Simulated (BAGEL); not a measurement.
**C2H2FOS+ (SMILES [O+]#CSCF): HF/3-21G (density fitting with qzvpp-jkfit)**

What is the vertical ionisation energy of C2H2FOS+ at HF/3-21G (density fitting with qzvpp-jkfit)? 

The calculation is run with BAGEL 1.2.2.

7 further runs of the same task are left out: 7 set aside as unsound or not needed.

**1. The system as given**

C2H2FOS+ has 7 atoms, charge +1, and is taken as a singlet. As SMILES, `[O+]#CSCF`. The coordinates come from a GFN2-xTB relaxation. This is one conformer, not always the lowest.

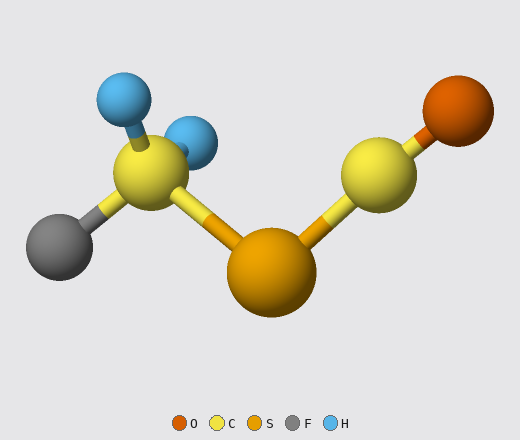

Viewed from a chosen angle; oxygen orange, carbon yellow, sulfur amber, fluorine grey, hydrogen blue.

**2. The energy at HF/3-21G (density fitting with qzvpp-jkfit)**

Input file input.json:

```json
{ "bagel" : [

{
  "title" : "molecule",
  "basis" : "3-21g",
  "df_basis" : "qzvpp-jkfit",
  "angstrom" : "true",
  "geometry" : [
    { "atom" : "O", "xyz" : [       1.153380,      -2.061240,       1.320330 ] },
    { "atom" : "C", "xyz" : [       0.313410,      -1.527110,       0.783540 ] },
    { "atom" : "S", "xyz" : [      -0.933810,      -0.852070,       0.037060 ] },
    { "atom" : "C", "xyz" : [      -0.163870,       0.869330,      -0.439380 ] },
    { "atom" : "F", "xyz" : [      -1.126730,       1.487850,      -1.086250 ] },
    { "atom" : "H", "xyz" : [       0.072350,       1.398170,       0.489870 ] },
    { "atom" : "H", "xyz" : [       0.685270,       0.685070,      -1.105170 ] }
  ]
},

{
  "title" : "hf",
  "charge" : 1
},

{
  "title" : "print",
  "file" : "orbitals.molden",
  "orbitals" : "true"
}

]}
```

Started as:

```sh
$ BAGEL_NUM_THREADS=1 BAGEL input.json > input.out
```

Output:

```text
* using 1 threads per process

  ===============================================================
  ===============================================================

  *** Geometry ***

  { "atom" : "O", "xyz" : [      2.179572,     -3.895179,      2.495062 ] },
  { "atom" : "C", "xyz" : [      0.592259,     -2.885820,      1.480676 ] },
  { "atom" : "S", "xyz" : [     -1.764645,     -1.610179,      0.070033 ] },
  { "atom" : "C", "xyz" : [     -0.309669,      1.642796,     -0.830308 ] },
  { "atom" : "F", "xyz" : [     -2.129211,      2.811629,     -2.052715 ] },
  { "atom" : "H", "xyz" : [      0.136722,      2.642158,      0.925720 ] },
  { "atom" : "H", "xyz" : [      1.294973,      1.294595,     -2.088469 ] },

  Number of auxiliary basis functions:      468

  Since a DF basis is specified, we compute 2- and 3-index integrals:
    o Being stored without compression. Storage requirement is 0.011 GB

  Number of basis functions:       53
  Number of electrons      :       47

    * METHOD: MOLECULE                             0.16

  *** RHF ***

  === Nuclear Repulsion ===
   207.3863088261

      * DIIS with orbital gradients will be used.

  === RHF iteration (3-21g) ===
      0       -644.79330889          0.02970060           0.04
      1       -644.86879028          0.02916027           0.03
      2       -645.01007845          0.00302803           0.03
      3       -645.01245768          0.00147927           0.03
      4       -645.01305597          0.00028293           0.03
      5       -645.01311219          0.00011263           0.03
      6       -645.01311995          0.00004654           0.03
      7       -645.01312172          0.00002092           0.03
      8       -645.01312209          0.00001060           0.03
      9       -645.01312220          0.00000552           0.03
     10       -645.01312222          0.00000164           0.03
     11       -645.01312222          0.00000057           0.03
     12       -645.01312223          0.00000030           0.03
     13       -645.01312223          0.00000012           0.03
     14       -645.01312223          0.00000005           0.03
     15       -645.01312223          0.00000002           0.03
     16       -645.01312223          0.00000001           0.03
     17       -645.01312223          0.00000000           0.03
    * SCF iteration converged.

    * Permanent dipole moment:
           (   -0.939951,     0.221615,    -0.461762) a.u.

    * METHOD: HF                                   0.73

    * METHOD: PRINT                                0.01

  ===============================================================
```

Wall time 1 s (1 thread of Arm Neoverse V1, shared host).

**3. Doublet [C2H2FOS]2+**

Input file job.json:

```json
{ "bagel": [

{
  "title": "molecule",
  "basis": "3-21g",
  "df_basis": "qzvpp-jkfit",
  "angstrom": true,
  "geometry": [
    { "atom": "O", "xyz": [       1.153380,      -2.061240,       1.320330 ] },
    { "atom": "C", "xyz": [       0.313410,      -1.527110,       0.783540 ] },
    { "atom": "S", "xyz": [      -0.933810,      -0.852070,       0.037060 ] },
    { "atom": "C", "xyz": [      -0.163870,       0.869330,      -0.439380 ] },
    { "atom": "F", "xyz": [      -1.126730,       1.487850,      -1.086250 ] },
    { "atom": "H", "xyz": [       0.072350,       1.398170,       0.489870 ] },
    { "atom": "H", "xyz": [       0.685270,       0.685070,      -1.105170 ] }
  ]
},

{ "title": "uhf", "charge": 2, "nopen": 1 },

{ "title": "print", "file": "orbitals.molden", "orbitals": true }

]}
```

Started as:

```sh
$ BAGEL_NUM_THREADS=1 BAGEL job.json > job.out
```

Output:

```text
* using 1 threads per process

  ===============================================================
  ===============================================================

  *** Geometry ***

  { "atom" : "O", "xyz" : [      2.179572,     -3.895179,      2.495062 ] },
  { "atom" : "C", "xyz" : [      0.592259,     -2.885820,      1.480676 ] },
  { "atom" : "S", "xyz" : [     -1.764645,     -1.610179,      0.070033 ] },
  { "atom" : "C", "xyz" : [     -0.309669,      1.642796,     -0.830308 ] },
  { "atom" : "F", "xyz" : [     -2.129211,      2.811629,     -2.052715 ] },
  { "atom" : "H", "xyz" : [      0.136722,      2.642158,      0.925720 ] },
  { "atom" : "H", "xyz" : [      1.294973,      1.294595,     -2.088469 ] },

  Number of auxiliary basis functions:      468

  Since a DF basis is specified, we compute 2- and 3-index integrals:
    o Being stored without compression. Storage requirement is 0.011 GB

  Number of basis functions:       53
  Number of electrons      :       47

    * METHOD: MOLECULE                             0.17

  *** Open-shell HF ***

  === Nuclear Repulsion ===
   207.3863088261

      * DIIS with orbital gradients will be used.

  === UHF iteration (3-21g) ===
      0       -644.04576484          0.06669592           0.08
      1       -644.12924039          0.07474297           0.07
      2       -644.15089865          0.07306441           0.08
      3       -644.37825398          0.00459934           0.10
      4       -644.38161432          0.00212358           0.13
      5       -644.38361669          0.00111824           0.10
      6       -644.38496819          0.00059061           0.08
      7       -644.38572062          0.00051138           0.09
      8       -644.38689904          0.00039475           0.10
      9       -644.38809623          0.00032152           0.11
     10       -644.38886743          0.00014924           0.08
     11       -644.38889504          0.00006440           0.10
     12       -644.38894693          0.00004981           0.07
     13       -644.38897597          0.00003568           0.08
     14       -644.38901004          0.00003161           0.08
     15       -644.38903078          0.00002667           0.08
     16       -644.38905610          0.00001370           0.08
     17       -644.38905511          0.00001009           0.12
     18       -644.38905601          0.00000394           0.11
     19       -644.38905614          0.00000266           0.13
     20       -644.38905620          0.00000098           0.15
     21       -644.38905622          0.00000031           0.17
     22       -644.38905622          0.00000018           0.15
     23       -644.38905622          0.00000006           0.14
     24       -644.38905622          0.00000003           0.13
     25       -644.38905622          0.00000002           0.13
     26       -644.38905622          0.00000002           0.10
     27       -644.38905622          0.00000002           0.10
     28       -644.38905622          0.00000001           0.10
     29       -644.38905622          0.00000001           0.10
    * SCF iteration converged.

    * S^2 (UHF) is 0.9497

    * Permanent dipole moment:
           (   -0.993158,     0.952762,    -0.810852) a.u.

    * METHOD: UHF                                  3.42

    * METHOD: PRINT                                0.01

  ===============================================================
```

It took 3.9 s on 1 thread of Arm Neoverse V1, shared host.

**4. What came out**

At HF/3-21G (density fitting with qzvpp-jkfit):

```
                                            quantity          value
                      singlet C2H2FOS+: total energy  -645.01312 Eh
                       singlet C2H2FOS+: HOMO energy      -18.33 eV
                       singlet C2H2FOS+: LUMO energy       -5.06 eV
                     singlet C2H2FOS+: HOMO–LUMO gap       13.27 eV
                   doublet [C2H2FOS]2+: total energy  -644.38906 Eh
                           doublet [C2H2FOS]2+: ⟨S²⟩          0.950
vertical ionisation energy (to the doublet dication)      16.982 eV
```

**Reading.** Removing an electron at fixed nuclei costs 16.98 eV (1638 kJ/mol). The negative HOMO energy of the first species, 18.33 eV, lies 1.35 eV above that difference. ⟨S²⟩ (doublet [C2H2FOS]2+) is 0.95 where a pure doublet has 0.75: the reference is spin-contaminated.
